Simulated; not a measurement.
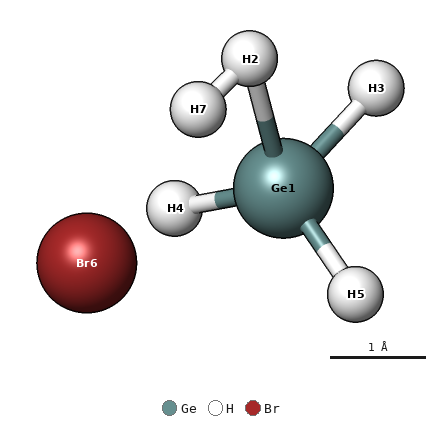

Fig. 1: The structure as given in the input (ball-and-stick view, seen at a tilt; atoms are numbered from 1 in the order of the input). Sticks mark near contacts.

Run report: GeH₅Br, molecular dynamics (part 1 of 5)

- system: GeH₅Br
- method: RHF/def2-SVP

It belongs to a series of runs on one base structure; here: dynamics from the highest image of the converged band. Figures and captions count atoms from 1; the log counts them from 0 in places.

**Input**
```yaml
crystal:
  periodic: [false, false, false]
  atoms:
    - { symbol: Ge, position_ang: [-0.107777, -1.0e-06, -0.110774] }
    - { symbol: H, position_ang: [-0.014286, -2.0e-06, 1.723043] }
    - { symbol: H, position_ang: [1.424266, 0.0, 0.048176] }
    - { symbol: H, position_ang: [-0.582077, 1.331808, -0.634122] }
    - { symbol: H, position_ang: [-0.582076, -1.331806, -0.634121] }
    - { symbol: Br, position_ang: [-2.815561, 0.0, 1.115699] }
    - { symbol: H, position_ang: [-0.843887, 1.0e-06, 1.6871] }
basis:
  gaussian: { orbitals: def2-SVP }
hamiltonian:
  xc: hf
md:
  timestep: 0.5
  n_steps: 200
  ensemble: nve
  temperature: 300.0
  initial_velocities: maxwell_boltzmann
  seed: 2614
```

Run as:
```bash
dft run input.yaml --threads 1 --pin off --max-ram 2048MiB --backend cpu --events-out ev --progress --plain --runs-dir out
```

**Log**
```
Engine: dft, aarch64-unknown-linux-gnu
Functional definition: HF
  exchange = exact_x
  correlation = 0
943 factors; integrals over basis functions are off by at most 5.7e-4 eV
mean field evaluation 1: about -126531.7658 eV, gradient 2.0e1 eV
mean field evaluation 2: about -126531.7823 eV, gradient 2.0e1 eV
mean field evaluation 4: about -126533.3656 eV, gradient 2.2e0 eV
mean field evaluation 8: about -126533.3790 eV, gradient 1.2e-1 eV
mean field -126533.37909396 eV, -4650.0159142981 hartree, gradient 2.2e-5 eV, S^2 0.000000; 0 other end points of the search recorded, 0 dependent functions left out
the calculation of the forces begins
reference -126533.37909396 eV, -4650.0159142981 hartree; 36, 36 occupied and 53, 53 virtual orbitals, 943 factors
md step     0: t =     0.00 fs  T =   300.0 K  F+E_penalty+E_count = -126533.37909396 eV  E_kin = 0.193890 eV  conserved = -126533.18520396 eV  (34 SCF iters)
these checks for a lower state are left out or cut short: starts, cluster_reference, orbital_swaps, neighbouring_geometries, increment
943 factors; integrals over basis functions are off by at most 5.7e-4 eV
mean field evaluation 16: about -126533.3767 eV, gradient 2.2e-1 eV
mean field -126533.37675179 eV, -4650.0158282252 hartree, gradient 1.1e-5 eV, S^2 0.000000; 0 other end points of the search recorded, 0 dependent functions left out
the calculation of the forces begins
reference -126533.37675179 eV, -4650.0158282252 hartree; 36, 36 occupied and 53, 53 virtual orbitals, 943 factors
md step     1: t =     0.50 fs  T =   296.4 K  F+E_penalty+E_count = -126533.37675179 eV  E_kin = 0.191562 eV  conserved = -126533.18519008 eV  (32 SCF iters)
[... from here on the SCF iterations and repeated set-up lines of each step are left out, up to the last step ...]
md step     2: t =     1.00 fs  T =   285.5 K  F+E_penalty+E_count = -126533.36965082 eV  E_kin = 0.184519 eV  conserved = -126533.18513195 eV  (32 SCF iters)
md step     3: t =     1.50 fs  T =   268.7 K  F+E_penalty+E_count = -126533.35872744 eV  E_kin = 0.173682 eV  conserved = -126533.18504565 eV  (32 SCF iters)
md step     4: t =     2.00 fs  T =   248.2 K  F+E_penalty+E_count = -126533.34536505 eV  E_kin = 0.160414 eV  conserved = -126533.18495055 eV  (27 SCF iters)
md step     5: t =     2.50 fs  T =   226.3 K  F+E_penalty+E_count = -126533.33109083 eV  E_kin = 0.146227 eV  conserved = -126533.18486408 eV  (26 SCF iters)
md step     6: t =     3.00 fs  T =   205.0 K  F+E_penalty+E_count = -126533.31729335 eV  E_kin = 0.132493 eV  conserved = -126533.18480008 eV  (26 SCF iters)
md step     7: t =     3.50 fs  T =   186.0 K  F+E_penalty+E_count = -126533.30499971 eV  E_kin = 0.120232 eV  conserved = -126533.18476728 eV  (25 SCF iters)
md step     8: t =     4.00 fs  T =   170.1 K  F+E_penalty+E_count = -126533.29473524 eV  E_kin = 0.109966 eV  conserved = -126533.18476884 eV  (25 SCF iters)
md step     9: t =     4.50 fs  T =   157.3 K  F+E_penalty+E_count = -126533.28647697 eV  E_kin = 0.101675 eV  conserved = -126533.18480148 eV  (25 SCF iters)
md step    10: t =     5.00 fs  T =   146.8 K  F+E_penalty+E_count = -126533.27971209 eV  E_kin = 0.094857 eV  conserved = -126533.18485500 eV  (26 SCF iters)
md step    11: t =     5.50 fs  T =   137.2 K  F+E_penalty+E_count = -126533.27360749 eV  E_kin = 0.088695 eV  conserved = -126533.18491264 eV  (26 SCF iters)
md step    12: t =     6.00 fs  T =   127.4 K  F+E_penalty+E_count = -126533.26728006 eV  E_kin = 0.082326 eV  conserved = -126533.18495366 eV  (26 SCF iters)
md step    13: t =     6.50 fs  T =   116.3 K  F+E_penalty+E_count = -126533.26012071 eV  E_kin = 0.075161 eV  conserved = -126533.18495969 eV  (26 SCF iters)
md step    14: t =     7.00 fs  T =   103.9 K  F+E_penalty+E_count = -126533.25207283 eV  E_kin = 0.067150 eV  conserved = -126533.18492326 eV  (26 SCF iters)
md step    15: t =     7.50 fs  T =    91.1 K  F+E_penalty+E_count = -126533.24373314 eV  E_kin = 0.058878 eV  conserved = -126533.18485558 eV  (26 SCF iters)
md step    16: t =     8.00 fs  T =    79.5 K  F+E_penalty+E_count = -126533.23617396 eV  E_kin = 0.051391 eV  conserved = -126533.18478337 eV  (25 SCF iters)
md step    17: t =     8.50 fs  T =    70.9 K  F+E_penalty+E_count = -126533.23052756 eV  E_kin = 0.045791 eV  conserved = -126533.18473686 eV  (25 SCF iters)
md step    18: t =     9.00 fs  T =    66.2 K  F+E_penalty+E_count = -126533.22753054 eV  E_kin = 0.042799 eV  conserved = -126533.18473134 eV  (25 SCF iters)
md step    19: t =     9.50 fs  T =    65.8 K  F+E_penalty+E_count = -126533.22729016 eV  E_kin = 0.042531 eV  conserved = -126533.18475945 eV  (26 SCF iters)
md step    20: t =    10.00 fs  T =    69.0 K  F+E_penalty+E_count = -126533.22938805 eV  E_kin = 0.044589 eV  conserved = -126533.18479856 eV  (26 SCF iters)
md step    21: t =    10.50 fs  T =    74.9 K  F+E_penalty+E_count = -126533.23320893 eV  E_kin = 0.048380 eV  conserved = -126533.18482866 eV  (26 SCF iters)
md step    22: t =    11.00 fs  T =    82.6 K  F+E_penalty+E_count = -126533.23825063 eV  E_kin = 0.053409 eV  conserved = -126533.18484198 eV  (26 SCF iters)
md step    23: t =    11.50 fs  T =    91.9 K  F+E_penalty+E_count = -126533.24425235 eV  E_kin = 0.059409 eV  conserved = -126533.18484377 eV  (26 SCF iters)
md step    24: t =    12.00 fs  T =   102.6 K  F+E_penalty+E_count = -126533.25113081 eV  E_kin = 0.066286 eV  conserved = -126533.18484481 eV  (25 SCF iters)
md step    25: t =    12.50 fs  T =   114.5 K  F+E_penalty+E_count = -126533.25882789 eV  E_kin = 0.073974 eV  conserved = -126533.18485341 eV  (35 SCF iters)
md step    26: t =    13.00 fs  T =   127.4 K  F+E_penalty+E_count = -126533.26718248 eV  E_kin = 0.082310 eV  conserved = -126533.18487255 eV  (27 SCF iters)
md step    27: t =    13.50 fs  T =   140.8 K  F+E_penalty+E_count = -126533.27588098 eV  E_kin = 0.090981 eV  conserved = -126533.18489997 eV  (27 SCF iters)
md step    28: t =    14.00 fs  T =   154.0 K  F+E_penalty+E_count = -126533.28448610 eV  E_kin = 0.099555 eV  conserved = -126533.18493068 eV  (27 SCF iters)
md step    29: t =    14.50 fs  T =   166.4 K  F+E_penalty+E_count = -126533.29250905 eV  E_kin = 0.107549 eV  conserved = -126533.18495959 eV  (26 SCF iters)
md step    30: t =    15.00 fs  T =   177.2 K  F+E_penalty+E_count = -126533.29948733 eV  E_kin = 0.114505 eV  conserved = -126533.18498275 eV  (26 SCF iters)
md step    31: t =    15.50 fs  T =   185.7 K  F+E_penalty+E_count = -126533.30504605 eV  E_kin = 0.120048 eV  conserved = -126533.18499802 eV  (25 SCF iters)
md step    32: t =    16.00 fs  T =   191.8 K  F+E_penalty+E_count = -126533.30893642 eV  E_kin = 0.123933 eV  conserved = -126533.18500370 eV  (26 SCF iters)
md step    33: t =    16.50 fs  T =   195.1 K  F+E_penalty+E_count = -126533.31106319 eV  E_kin = 0.126064 eV  conserved = -126533.18499891 eV  (27 SCF iters)
md step    34: t =    17.00 fs  T =   195.8 K  F+E_penalty+E_count = -126533.31150660 eV  E_kin = 0.126525 eV  conserved = -126533.18498165 eV  (27 SCF iters)
md step    35: t =    17.50 fs  T =   194.3 K  F+E_penalty+E_count = -126533.31054629 eV  E_kin = 0.125595 eV  conserved = -126533.18495146 eV  (27 SCF iters)
md step    36: t =    18.00 fs  T =   191.5 K  F+E_penalty+E_count = -126533.30866481 eV  E_kin = 0.123754 eV  conserved = -126533.18491077 eV  (27 SCF iters)
md step    37: t =    18.50 fs  T =   188.2 K  F+E_penalty+E_count = -126533.30650349 eV  E_kin = 0.121637 eV  conserved = -126533.18486687 eV  (25 SCF iters)
md step    38: t =    19.00 fs  T =   185.5 K  F+E_penalty+E_count = -126533.30474433 eV  E_kin = 0.119912 eV  conserved = -126533.18483186 eV  (25 SCF iters)
md step    39: t =    19.50 fs  T =   184.3 K  F+E_penalty+E_count = -126533.30392475 eV  E_kin = 0.119107 eV  conserved = -126533.18481819 eV  (27 SCF iters)
md step    40: t =    20.00 fs  T =   184.8 K  F+E_penalty+E_count = -126533.30424671 eV  E_kin = 0.119413 eV  conserved = -126533.18483324 eV  (27 SCF iters)
md step    41: t =    20.50 fs  T =   186.6 K  F+E_penalty+E_count = -126533.30546975 eV  E_kin = 0.120596 eV  conserved = -126533.18487361 eV  (25 SCF iters)
md step    42: t =    21.00 fs  T =   188.8 K  F+E_penalty+E_count = -126533.30696471 eV  E_kin = 0.122039 eV  conserved = -126533.18492548 eV  (27 SCF iters)
md step    43: t =    21.50 fs  T =   190.2 K  F+E_penalty+E_count = -126533.30792613 eV  E_kin = 0.122957 eV  conserved = -126533.18496917 eV  (32 SCF iters)
md step    44: t =    22.00 fs  T =   189.8 K  F+E_penalty+E_count = -126533.30766817 eV  E_kin = 0.122681 eV  conserved = -126533.18498738 eV  (32 SCF iters)
md step    45: t =    22.50 fs  T =   187.1 K  F+E_penalty+E_count = -126533.30588953 eV  E_kin = 0.120919 eV  conserved = -126533.18497103 eV  (31 SCF iters)
md step    46: t =    23.00 fs  T =   182.4 K  F+E_penalty+E_count = -126533.30282088 eV  E_kin = 0.117901 eV  conserved = -126533.18492010 eV  (32 SCF iters)
md step    47: t =    23.50 fs  T =   177.0 K  F+E_penalty+E_count = -126533.29922863 eV  E_kin = 0.114386 eV  conserved = -126533.18484241 eV  (32 SCF iters)
md step    48: t =    24.00 fs  T =   172.6 K  F+E_penalty+E_count = -126533.29629710 eV  E_kin = 0.111547 eV  conserved = -126533.18475043 eV  (32 SCF iters)
md step    49: t =    24.50 fs  T =   171.4 K  F+E_penalty+E_count = -126533.29543909 eV  E_kin = 0.110782 eV  conserved = -126533.18465731 eV  (31 SCF iters)
md step    50: t =    25.00 fs  T =   175.6 K  F+E_penalty+E_count = -126533.29809207 eV  E_kin = 0.113518 eV  conserved = -126533.18457432 eV  (34 SCF iters)
md step    51: t =    25.50 fs  T =   187.3 K  F+E_penalty+E_count = -126533.30554538 eV  E_kin = 0.121037 eV  conserved = -126533.18450801 eV  (31 SCF iters)
md step    52: t =    26.00 fs  T =   207.9 K  F+E_penalty+E_count = -126533.31883507 eV  E_kin = 0.134375 eV  conserved = -126533.18446003 eV  (32 SCF iters)
md step    53: t =    26.50 fs  T =   238.7 K  F+E_penalty+E_count = -126533.33872096 eV  E_kin = 0.154295 eV  conserved = -126533.18442613 eV  (31 SCF iters)
md step    54: t =    27.00 fs  T =   280.6 K  F+E_penalty+E_count = -126533.36575103 eV  E_kin = 0.181353 eV  conserved = -126533.18439800 eV  (31 SCF iters)
md step    55: t =    27.50 fs  T =   334.3 K  F+E_penalty+E_count = -126533.40039754 eV  E_kin = 0.216033 eV  conserved = -126533.18436493 eV  (31 SCF iters)
md step    56: t =    28.00 fs  T =   400.6 K  F+E_penalty+E_count = -126533.44323757 eV  E_kin = 0.258923 eV  conserved = -126533.18431478 eV  (31 SCF iters)
md step    57: t =    28.50 fs  T =   481.1 K  F+E_penalty+E_count = -126533.49514608 eV  E_kin = 0.310906 eV  conserved = -126533.18423981 eV  (31 SCF iters)
md step    58: t =    29.00 fs  T =   577.6 K  F+E_penalty+E_count = -126533.55744028 eV  E_kin = 0.373300 eV  conserved = -126533.18414074 eV  (30 SCF iters)
md step    59: t =    29.50 fs  T =   693.0 K  F+E_penalty+E_count = -126533.63189940 eV  E_kin = 0.447862 eV  conserved = -126533.18403731 eV  (30 SCF iters)
md step    60: t =    30.00 fs  T =   830.2 K  F+E_penalty+E_count = -126533.72051857 eV  E_kin = 0.536535 eV  conserved = -126533.18398371 eV  (30 SCF iters)
md step    61: t =    30.50 fs  T =   991.3 K  F+E_penalty+E_count = -126533.82476905 eV  E_kin = 0.640677 eV  conserved = -126533.18409234 eV  (30 SCF iters)
md step    62: t =    31.00 fs  T =  1175.1 K  F+E_penalty+E_count = -126533.94402872 eV  E_kin = 0.759468 eV  conserved = -126533.18456096 eV  (30 SCF iters)
md step    63: t =    31.50 fs  T =  1372.7 K  F+E_penalty+E_count = -126534.07284608 eV  E_kin = 0.887172 eV  conserved = -126533.18567366 eV  (30 SCF iters)
md step    64: t =    32.00 fs  T =  1561.9 K  F+E_penalty+E_count = -126534.19712970 eV  E_kin = 1.009425 eV  conserved = -126533.18770428 eV  (29 SCF iters)
md step    65: t =    32.50 fs  T =  1702.2 K  F+E_penalty+E_count = -126534.29078318 eV  E_kin = 1.100138 eV  conserved = -126533.19064545 eV  (29 SCF iters)
md step    66: t =    33.00 fs  T =  1737.9 K  F+E_penalty+E_count = -126534.31694594 eV  E_kin = 1.123225 eV  conserved = -126533.19372087 eV  (30 SCF iters)
md step    67: t =    33.50 fs  T =  1618.0 K  F+E_penalty+E_count = -126534.24071448 eV  E_kin = 1.045718 eV  conserved = -126533.19499672 eV  (29 SCF iters)
md step    68: t =    34.00 fs  T =  1339.5 K  F+E_penalty+E_count = -126534.05773638 eV  E_kin = 0.865688 eV  conserved = -126533.19204879 eV  (29 SCF iters)
md step    69: t =    34.50 fs  T =   992.9 K  F+E_penalty+E_count = -126533.82645302 eV  E_kin = 0.641725 eV  conserved = -126533.18472803 eV  (29 SCF iters)
md step    70: t =    35.00 fs  T =   752.1 K  F+E_penalty+E_count = -126533.66393178 eV  E_kin = 0.486055 eV  conserved = -126533.17787642 eV  (29 SCF iters)
md step    71: t =    35.50 fs  T =   766.7 K  F+E_penalty+E_count = -126533.67325835 eV  E_kin = 0.495499 eV  conserved = -126533.17775982 eV  (30 SCF iters)
md step    72: t =    36.00 fs  T =  1040.7 K  F+E_penalty+E_count = -126533.85674086 eV  E_kin = 0.672586 eV  conserved = -126533.18415516 eV  (30 SCF iters)
md step    73: t =    36.50 fs  T =  1435.3 K  F+E_penalty+E_count = -126534.11859383 eV  E_kin = 0.927625 eV  conserved = -126533.19096932 eV  (31 SCF iters)
md step    74: t =    37.00 fs  T =  1788.0 K  F+E_penalty+E_count = -126534.34959438 eV  E_kin = 1.155553 eV  conserved = -126533.19404155 eV  (29 SCF iters)
md step    75: t =    37.50 fs  T =  2007.3 K  F+E_penalty+E_count = -126534.49095403 eV  E_kin = 1.297312 eV  conserved = -126533.19364189 eV  (30 SCF iters)
md step    76: t =    38.00 fs  T =  2081.0 K  F+E_penalty+E_count = -126534.53661765 eV  E_kin = 1.344927 eV  conserved = -126533.19169097 eV  (30 SCF iters)
md step    77: t =    38.50 fs  T =  2039.4 K  F+E_penalty+E_count = -126534.50764866 eV  E_kin = 1.318068 eV  conserved = -126533.18958071 eV  (30 SCF iters)
md step    78: t =    39.00 fs  T =  1923.6 K  F+E_penalty+E_count = -126534.43108214 eV  E_kin = 1.243224 eV  conserved = -126533.18785850 eV  (30 SCF iters)
md step    79: t =    39.50 fs  T =  1769.8 K  F+E_penalty+E_count = -126534.33043981 eV  E_kin = 1.143847 eV  conserved = -126533.18659299 eV  (31 SCF iters)
md step    80: t =    40.00 fs  T =  1606.1 K  F+E_penalty+E_count = -126534.22370156 eV  E_kin = 1.038025 eV  conserved = -126533.18567656 eV  (31 SCF iters)
md step    81: t =    40.50 fs  T =  1453.3 K  F+E_penalty+E_count = -126534.12425511 eV  E_kin = 0.939268 eV  conserved = -126533.18498709 eV  (31 SCF iters)
md step    82: t =    41.00 fs  T =  1327.5 K  F+E_penalty+E_count = -126534.04241244 eV  E_kin = 0.857980 eV  conserved = -126533.18443244 eV  (31 SCF iters)
md step    83: t =    41.50 fs  T =  1241.9 K  F+E_penalty+E_count = -126533.98661195 eV  E_kin = 0.802647 eV  conserved = -126533.18396494 eV  (31 SCF iters)
md step    84: t =    42.00 fs  T =  1207.5 K  F+E_penalty+E_count = -126533.96401228 eV  E_kin = 0.780423 eV  conserved = -126533.18358919 eV  (32 SCF iters)
md step    85: t =    42.50 fs  T =  1233.2 K  F+E_penalty+E_count = -126533.98037648 eV  E_kin = 0.797016 eV  conserved = -126533.18336073 eV  (31 SCF iters)
md step    86: t =    43.00 fs  T =  1324.2 K  F+E_penalty+E_count = -126534.03922078 eV  E_kin = 0.855835 eV  conserved = -126533.18338571 eV  (30 SCF iters)
md step    87: t =    43.50 fs  T =  1479.8 K  F+E_penalty+E_count = -126534.14023678 eV  E_kin = 0.956422 eV  conserved = -126533.18381503 eV  (30 SCF iters)
md step    88: t =    44.00 fs  T =  1690.1 K  F+E_penalty+E_count = -126534.27711502 eV  E_kin = 1.092296 eV  conserved = -126533.18481921 eV  (30 SCF iters)
md step    89: t =    44.50 fs  T =  1932.0 K  F+E_penalty+E_count = -126534.43517183 eV  E_kin = 1.248640 eV  conserved = -126533.18653157 eV  (30 SCF iters)
md step    90: t =    45.00 fs  T =  2167.4 K  F+E_penalty+E_count = -126534.58971983 eV  E_kin = 1.400797 eV  conserved = -126533.18892333 eV  (30 SCF iters)
md step    91: t =    45.50 fs  T =  2345.1 K  F+E_penalty+E_count = -126534.70718694 eV  E_kin = 1.515612 eV  conserved = -126533.19157504 eV  (30 SCF iters)
md step    92: t =    46.00 fs  T =  2412.3 K  F+E_penalty+E_count = -126534.75246420 eV  E_kin = 1.559099 eV  conserved = -126533.19336499 eV  (30 SCF iters)
md step    93: t =    46.50 fs  T =  2342.2 K  F+E_penalty+E_count = -126534.70628991 eV  E_kin = 1.513751 eV  conserved = -126533.19253886 eV  (30 SCF iters)
md step    94: t =    47.00 fs  T =  2169.2 K  F+E_penalty+E_count = -126534.58999365 eV  E_kin = 1.401970 eV  conserved = -126533.18802400 eV  (31 SCF iters)
md step    95: t =    47.50 fs  T =  2004.1 K  F+E_penalty+E_count = -126534.47713314 eV  E_kin = 1.295241 eV  conserved = -126533.18189185 eV  (29 SCF iters)
md step    96: t =    48.00 fs  T =  1981.1 K  F+E_penalty+E_count = -126534.45971257 eV  E_kin = 1.280388 eV  conserved = -126533.17932452 eV  (29 SCF iters)
md step    97: t =    48.50 fs  T =  2153.8 K  F+E_penalty+E_count = -126534.57511499 eV  E_kin = 1.391973 eV  conserved = -126533.18314239 eV  (30 SCF iters)
md step    98: t =    49.00 fs  T =  2441.9 K  F+E_penalty+E_count = -126534.76811555 eV  E_kin = 1.578179 eV  conserved = -126533.18993644 eV  (30 SCF iters)
md step    99: t =    49.50 fs  T =  2696.7 K  F+E_penalty+E_count = -126534.93731638 eV  E_kin = 1.742872 eV  conserved = -126533.19444439 eV  (29 SCF iters)
md step   100: t =    50.00 fs  T =  2808.5 K  F+E_penalty+E_count = -126535.00989688 eV  E_kin = 1.815107 eV  conserved = -126533.19479031 eV  (31 SCF iters)
md step   101: t =    50.50 fs  T =  2754.8 K  F+E_penalty+E_count = -126534.97270973 eV  E_kin = 1.780457 eV  conserved = -126533.19225318 eV  (31 SCF iters)
md step   102: t =    51.00 fs  T =  2581.5 K  F+E_penalty+E_count = -126534.85728819 eV  E_kin = 1.668445 eV  conserved = -126533.18884349 eV  (30 SCF iters)
md step   103: t =    51.50 fs  T =  2359.6 K  F+E_penalty+E_count = -126534.71100585 eV  E_kin = 1.525001 eV  conserved = -126533.18600510 eV  (31 SCF iters)
md step   104: t =    52.00 fs  T =  2151.4 K  F+E_penalty+E_count = -126534.57483700 eV  E_kin = 1.390452 eV  conserved = -126533.18438521 eV  (31 SCF iters)
md step   105: t =    52.50 fs  T =  1994.0 K  F+E_penalty+E_count = -126534.47269760 eV  E_kin = 1.288742 eV  conserved = -126533.18395532 eV  (32 SCF iters)
md step   106: t =    53.00 fs  T =  1898.2 K  F+E_penalty+E_count = -126534.41104995 eV  E_kin = 1.226781 eV  conserved = -126533.18426888 eV  (32 SCF iters)
md step   107: t =    53.50 fs  T =  1857.0 K  F+E_penalty+E_count = -126534.38500126 eV  E_kin = 1.200209 eV  conserved = -126533.18479248 eV  (32 SCF iters)
md step   108: t =    54.00 fs  T =  1858.1 K  F+E_penalty+E_count = -126534.38603812 eV  E_kin = 1.200877 eV  conserved = -126533.18516156 eV  (31 SCF iters)
md step   109: t =    54.50 fs  T =  1891.2 K  F+E_penalty+E_count = -126534.40755635 eV  E_kin = 1.222294 eV  conserved = -126533.18526273 eV  (31 SCF iters)
md step   110: t =    55.00 fs  T =  1952.1 K  F+E_penalty+E_count = -126534.44681619 eV  E_kin = 1.261650 eV  conserved = -126533.18516594 eV  (31 SCF iters)
md step   111: t =    55.50 fs  T =  2040.9 K  F+E_penalty+E_count = -126534.50406531 eV  E_kin = 1.319022 eV  conserved = -126533.18504336 eV  (29 SCF iters)
md step   112: t =    56.00 fs  T =  2158.5 K  F+E_penalty+E_count = -126534.58013948 eV  E_kin = 1.395054 eV  conserved = -126533.18508514 eV  (29 SCF iters)
md step   113: t =    56.50 fs  T =  2302.6 K  F+E_penalty+E_count = -126534.67362831 eV  E_kin = 1.488148 eV  conserved = -126533.18548008 eV  (29 SCF iters)
md step   114: t =    57.00 fs  T =  2462.7 K  F+E_penalty+E_count = -126534.77807359 eV  E_kin = 1.591670 eV  conserved = -126533.18640343 eV  (30 SCF iters)
```

Timing: the run behind this (7 atoms in its input) took 6.7 min (wall time) on one thread of Arm Neoverse V2, with a peak memory of 0.18 GiB. The host was shared with other jobs. The program was a development build.
